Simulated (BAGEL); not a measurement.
# B3LYP/6-31G(d) (density fitting with qzvpp-jkfit, spherical functions) run of CH7BSi (SMILES CB[SiH3])

What is the energy change on altering one bond length of CH7BSi at B3LYP/6-31G* (density fitting with qzvpp-jkfit, spherical functions)? 

The results are computed with BAGEL 1.2.2.

### 1 The system as given

CH7BSi has 10 atoms, charge 0, and is taken as a singlet. SMILES: `CB[SiH3]`. The coordinates come from a PBE0-D4/def2-TZVP relaxation.

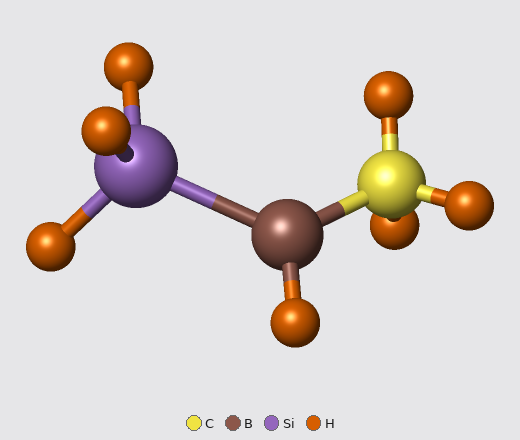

Viewed from a chosen angle; carbon yellow, boron brown, silicon purple, hydrogen orange.

### 2 A single-point energy at B3LYP/6-31G(d) (density fitting with qzvpp-jkfit, spherical functions)

File input.json:

```json
{ "bagel" : [

{
  "title" : "molecule",
  "basis" : "6-31gs.json",
  "df_basis" : "qzvpp-jkfit",
  "angstrom" : true,
  "geometry" : [
    { "atom" : "C", "xyz" : [   -1.087900,    0.975000,   -0.576900 ] },
    { "atom" : "B", "xyz" : [    0.112000,    0.000300,   -0.689900 ] },
    { "atom" : "Si", "xyz" : [    1.014100,   -0.883100,    0.884800 ] },
    { "atom" : "H", "xyz" : [   -1.958400,    0.307500,   -0.716200 ] },
    { "atom" : "H", "xyz" : [   -1.157900,    1.712200,   -1.380000 ] },
    { "atom" : "H", "xyz" : [   -1.228600,    1.454100,    0.393400 ] },
    { "atom" : "H", "xyz" : [    0.516800,   -0.288200,   -1.783700 ] },
    { "atom" : "H", "xyz" : [    1.154200,   -2.354100,    0.685500 ] },
    { "atom" : "H", "xyz" : [    0.324900,   -0.654200,    2.186700 ] },
    { "atom" : "H", "xyz" : [    2.393700,   -0.320800,    0.999300 ] }
  ]
},
{
  "title" : "ks",
  "xc_func" : "b3lyp"
},
{
  "title" : "print",
  "file" : "orbitals.molden",
  "orbitals" : true
}

]}
```

The basis set 6-31G* is read from a file made from the Basis Set Exchange's data (not shown).

The run is started by

```
$ BAGEL_NUM_THREADS=1 BAGEL input.json > input.out
```

The log of the run:

```text
* using 1 threads per process

  ===============================================================
  ===============================================================

  *** Geometry ***

  { "atom" : "C", "xyz" : [     -2.055833,      1.842483,     -1.090183 ] },
  { "atom" : "B", "xyz" : [      0.211649,      0.000567,     -1.303722 ] },
  { "atom" : "Si", "xyz" : [      1.916371,     -1.668817,      1.672030 ] },
  { "atom" : "H", "xyz" : [     -3.700840,      0.581091,     -1.353422 ] },
  { "atom" : "H", "xyz" : [     -2.188114,      3.235589,     -2.607822 ] },
  { "atom" : "H", "xyz" : [     -2.321718,      2.747851,      0.743418 ] },
  { "atom" : "H", "xyz" : [      0.976610,     -0.544619,     -3.370704 ] },
  { "atom" : "H", "xyz" : [      2.181122,     -4.448604,      1.295407 ] },
  { "atom" : "H", "xyz" : [      0.613972,     -1.236259,      4.132264 ] },
  { "atom" : "H", "xyz" : [      4.523437,     -0.606224,      1.888403 ] },

  Number of auxiliary basis functions:      404

  Since a DF basis is specified, we compute 2- and 3-index integrals:
    o Being stored without compression. Storage requirement is 0.012 GB

  Number of basis functions:       60
  Number of electrons      :       32

    * METHOD: MOLECULE                             0.15

  *** Kohn-Sham DFT ***

    * Removing 17352 points whose weight is below 1.00e-10
    * Grid points: 131708

  === Nuclear Repulsion ===
    91.0613288949

       - DIIS with orbital gradients will be used.

  === KS iteration (b3lyp / 6-31gs.json) ===
      0       -332.29562318          0.13295491           0.25
      1       -251.43953233          0.19135951           0.25
      2       -311.35891659          0.08790324           0.25
      3       -334.16679510          0.15626911           0.25
      4       -341.42755077          0.10913251           0.25
      5       -341.96340503          0.11181111           0.25
      6       -341.98357939          0.11173996           0.25
      7       -339.98568095          0.11980915           0.26
      8       -321.77946828          0.11761316           0.26
      9       -354.57171874          0.06219620           0.25
     10       -356.24480327          0.03107443           0.25
     11       -356.06768432          0.04334288           0.25
     12       -356.17171286          0.03906055           0.25
     13       -356.46234897          0.02231283           0.25
     14       -356.62682364          0.00396642           0.25
     15       -356.63411443          0.00095282           0.25
     16       -356.63446337          0.00038254           0.25
     17       -356.63450150          0.00004761           0.25
     18       -356.63450220          0.00000793           0.25
     19       -356.63450222          0.00000195           0.25
     20       -356.63450223          0.00000080           0.25
     21       -356.63450223          0.00000011           0.25
     22       -356.63450223          0.00000004           0.25
     23       -356.63450223          0.00000002           0.25
     24       -356.63450223          0.00000001           0.25
    * SCF iteration converged.

    * Permanent dipole moment:
           (    0.388644,    -0.244240,     0.211355) a.u.

    * METHOD: KS                                   6.89

    * METHOD: PRINT                                0.01

  ===============================================================
```

Run time: 7.2 s. Hardware: 1 thread of Arm Neoverse V1, shared host; peak memory 0.37 GiB.

### 3 The distorted shape at the same level

File dft.json:

```json
{ "bagel": [

{
  "title": "molecule",
  "basis": "6-31gs.json",
  "df_basis": "qzvpp-jkfit",
  "angstrom": true,
  "geometry": [
    { "atom": "C", "xyz": [   -1.411734,    1.205796,    0.298123 ] },
    { "atom": "B", "xyz": [   -0.211834,    0.231096,    0.185123 ] },
    { "atom": "Si", "xyz": [    0.690266,   -0.652304,    1.759823 ] },
    { "atom": "H", "xyz": [   -2.282234,    0.538296,    0.158823 ] },
    { "atom": "H", "xyz": [   -1.481734,    1.942996,   -0.504977 ] },
    { "atom": "H", "xyz": [   -1.552434,    1.684896,    1.268423 ] },
    { "atom": "H", "xyz": [    0.516800,   -0.288200,   -1.783700 ] },
    { "atom": "H", "xyz": [    0.830366,   -2.123304,    1.560523 ] },
    { "atom": "H", "xyz": [    0.001066,   -0.423404,    3.061723 ] },
    { "atom": "H", "xyz": [    2.069866,   -0.090004,    1.874323 ] }
  ]
},
{
  "title": "ks",
  "xc_func": "b3lyp"
},
{
  "title": "print",
  "file": "orbitals.molden",
  "orbitals": true
}

]}
```

The basis set 6-31G* is read from a file made from the Basis Set Exchange's data (not shown).

The run is started by

```
$ BAGEL_NUM_THREADS=1 BAGEL dft.json > dft.out
```

The log of the run:

```text
* using 1 threads per process

  ===============================================================
  ===============================================================

  *** Geometry ***

  { "atom" : "C", "xyz" : [     -2.667791,      2.278624,      0.563371 ] },
  { "atom" : "B", "xyz" : [     -0.400308,      0.436708,      0.349832 ] },
  { "atom" : "Si", "xyz" : [      1.304414,     -1.232676,      3.325583 ] },
  { "atom" : "H", "xyz" : [     -4.312797,      1.017232,      0.300132 ] },
  { "atom" : "H", "xyz" : [     -2.800071,      3.671730,     -0.954268 ] },
  { "atom" : "H", "xyz" : [     -2.933675,      3.183992,      2.396972 ] },
  { "atom" : "H", "xyz" : [      0.976610,     -0.544619,     -3.370704 ] },
  { "atom" : "H", "xyz" : [      1.569164,     -4.012463,      2.948961 ] },
  { "atom" : "H", "xyz" : [      0.002014,     -0.800118,      5.785818 ] },
  { "atom" : "H", "xyz" : [      3.911480,     -0.170083,      3.541957 ] },

  Number of auxiliary basis functions:      404

  Since a DF basis is specified, we compute 2- and 3-index integrals:
    o Being stored without compression. Storage requirement is 0.012 GB

  Number of basis functions:       60
  Number of electrons      :       32

    * METHOD: MOLECULE                             0.14

  *** Kohn-Sham DFT ***

    * Removing 16586 points whose weight is below 1.00e-10
    * Grid points: 132474

  === Nuclear Repulsion ===
    88.9607230064

       - DIIS with orbital gradients will be used.

  === KS iteration (b3lyp / 6-31gs.json) ===
      0       -333.94826953          0.13751152           0.25
      1       -257.26508878          0.18109718           0.25
      2       -311.84493352          0.08606111           0.25
      3       -332.60010530          0.15565007           0.25
      4       -341.04593421          0.11168157           0.25
      5       -339.42956650          0.12175707           0.25
      6       -340.93748535          0.11465797           0.25
      7       -339.80911333          0.11737074           0.25
      8       -321.70678842          0.11467558           0.25
      9       -350.94870901          0.08064320           0.25
     10       -355.82903171          0.04067260           0.25
     11       -356.03002596          0.04066567           0.25
     12       -356.12061018          0.03484380           0.25
     13       -356.37557614          0.02049511           0.25
     14       -356.51827569          0.00372368           0.25
     15       -356.52517197          0.00092511           0.25
     16       -356.52528322          0.00086270           0.25
     17       -356.52549828          0.00004669           0.25
     18       -356.52549908          0.00001475           0.24
     19       -356.52549917          0.00000257           0.25
     20       -356.52549918          0.00000049           0.25
     21       -356.52549918          0.00000013           0.25
     22       -356.52549918          0.00000003           0.25
     23       -356.52549918          0.00000002           0.25
     24       -356.52549918          0.00000001           0.25
    * SCF iteration converged.

    * Permanent dipole moment:
           (    0.635586,    -0.408584,    -0.546333) a.u.

    * METHOD: KS                                   6.82

    * METHOD: PRINT                                0.01

  ===============================================================
```

It took 7.2 s on 1 thread of Arm Neoverse V1, shared host; peak memory 0.38 GiB.

### 4 Results

Level: B3LYP/6-31G* (density fitting with qzvpp-jkfit, spherical functions).

| quantity | value |
| --- | --- |
| first shape: total energy | -356.63450 Eh |
| first shape: dipole moment | 1.28 D |
| first shape: HOMO energy | -7.58 eV |
| first shape: LUMO energy | -1.69 eV |
| first shape: HOMO–LUMO gap | 5.89 eV |
| distorted shape: total energy | -356.52550 Eh |
| distorted shape: dipole moment | 2.37 D |
| distorted shape: HOMO energy | -6.49 eV |
| distorted shape: LUMO energy | -2.11 eV |
| distorted shape: HOMO–LUMO gap | 4.38 eV |
| energy change with the B2–H7 bond stretched from 1.201 to 2.163 Å | 2.966 eV |

What this shows: With the B2–H7 bond stretched from 1.201 to 2.163 Å the energy rises by 2.97 eV (68 kcal/mol). The first shape isn't relaxed at this level, so the change isn't measured from a minimum.
